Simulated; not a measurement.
# Calculations on SiH5O2Cl

**1. Relaxation**

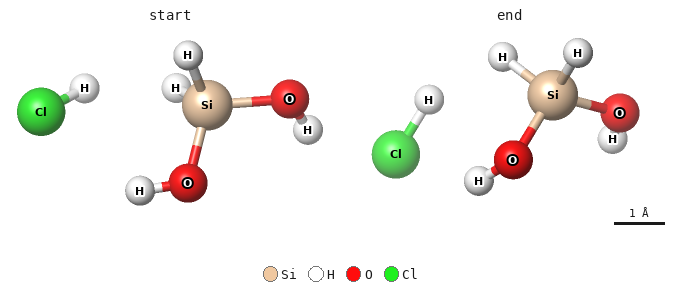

The structure of SiH5O2Cl before (left) and after (right) a relaxation, at one scale.

A ball-and-stick model, seen at a tilt.

The run was meant to prepare an end point of a later path (reaction) calculation, from a guessed geometry; whether the relaxed structure still is that end point isn't judged here.

Computed with an electronic-structure code, RKS PBE-D4/6-31G*. Settings: no spin polarisation; force threshold 0.03 eV/Å; at most 50 steps.

**Describe what moved and what it gained.**

The Cl atom moves most after the best rigid fit: 1.55 Å. Largest moves by element: Cl 1.55 Å, H 1.10 Å, O 0.84 Å, Si 0.44 Å. Some distances before and after: H–Si 1.482 → 1.525 Å, Cl–H 1.342 → 1.311 Å, O–Si 1.663 → 1.668 Å. Bond angles that change, for instance: O–Si–O 108.8° → 116.2°, H–Si–O 113.1° → 107.5°, Si–O–H 112.4° → 116.4°. Among other motions, groups turn about O–Si by about 90°. The energy falls by 14.1 kJ/mol in 22 accepted moves (28 points after the start). Largest force component: 0.9 eV/Å at the start, 0.02 eV/Å at the end. The line search rejected the trial steps at points 3, 14, 19, 22, 24, 27 of the run, counted from 0. The forces were under the threshold at step 21 (counted from 0), but the run went on from there. Cost: 72 s on 1 thread of Arm Neoverse V1, with other jobs on the host, peak memory 0.13 GiB.

**2. Relaxation**

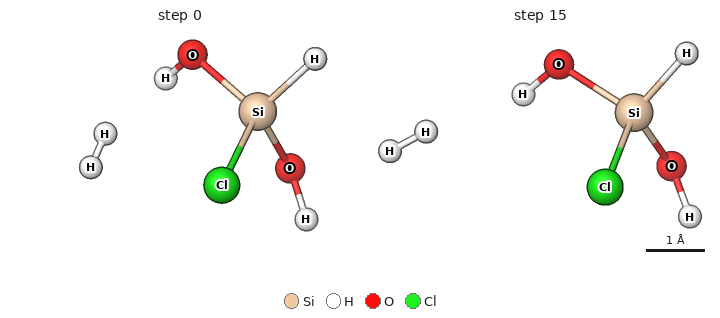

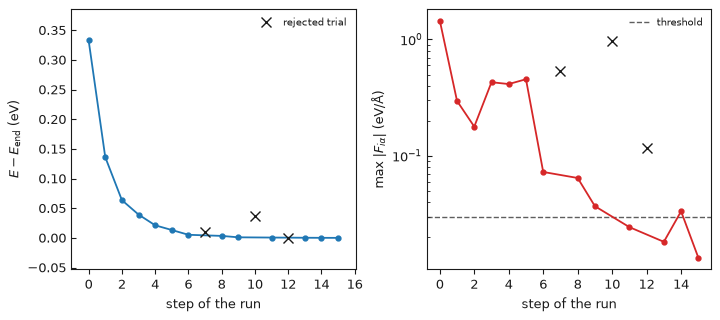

First and last geometry of a relaxation of SiH$_{5}$O$_{2}$Cl, with the history of the run. Style: ball-and-stick. Shown at a tilt.

The run was meant to prepare an end point of a later path (reaction) calculation, from a guessed geometry; whether the relaxed structure still is that end point isn't judged here.

All numbers below come from an electronic-structure code, RKS PBE-D4/6-31G*. Set-up: no spin polarisation; force threshold 0.03 eV/Å; at most 50 steps.

> Did the run converge, and what did it change?

It converged. Over 12 accepted moves (15 points after the start) the energy falls by 0.333 eV. Largest force component: 1.5 eV/Å at the start, 0.013 eV/Å at the end. The line search rejected the trial steps at points 7, 10, 12 of the run, counted from 0. The forces were under the threshold at step 11 (counted from 0), but the run went on from there. The largest move after the best rigid fit is that of an H atom, 1.13 Å. Largest moves by element: H 1.13 Å, Cl 0.41 Å, O 0.37 Å, Si 0.29 Å. Near-neighbour distances that change, for instance: H–H 0.709 → 0.752 Å, Cl–Si 2.117 → 2.091 Å, H–Si 1.490 → 1.484 Å. Among the angles between lasting bonds that change: O–Si–Cl 118.0° → 112.5°, O–Si–O 106.4° → 109.8°, H–Si–Cl 105.3° → 107.4°.

**3. Path**

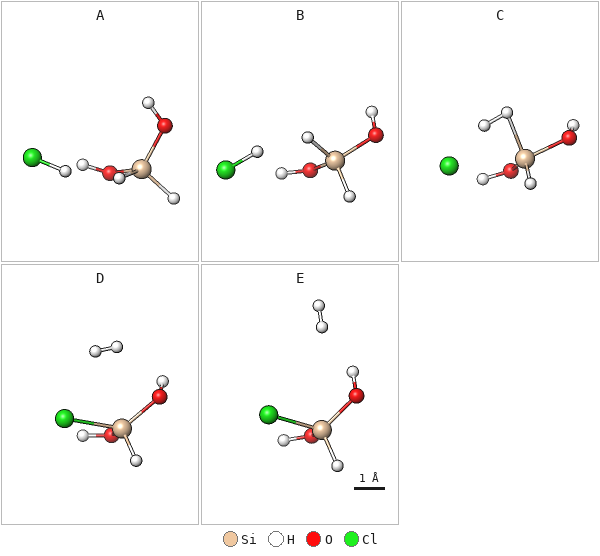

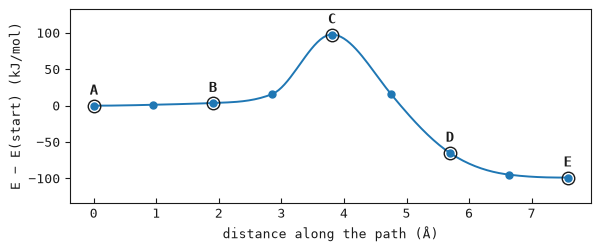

A search for the minimum-energy path of SiH5O2Cl by the nudged elastic band. Images are numbered from 0 (start) to 8 (end). Frames A to E are images 0, 2, 4, 6, 8. Style: ball-and-stick. Shown at a tilt.

Method: RKS PBE-D4/6-31G* in the program. Settings: 7 movable images; climbing image; force threshold 0.05 eV/Å; iteration limit 60; starting path through a guess of the saddle point.

Q: Read off the barrier and say what moves.

A: The highest point, image 4, lies 97.8 kJ/mol above the start and 196.6 kJ/mol above the end; the end is at −98.8 kJ/mol relative to the start. Breaking: Cl–H (1.31 → 4.05 Å), H–Si (1.53 → 3.65 Å). Forming: H–H (1.83 → 0.75 Å), Cl–Si (3.80 → 2.09 Å). The band converged in 24 iterations, with a climbing image at the top. At the top, the vibrational analysis gives one imaginary mode (603i cm⁻¹), as a transition state must have.

Cost: 6.7 min on 1 thread of Arm Neoverse V1 (shared host), peak memory 0.12 GiB.
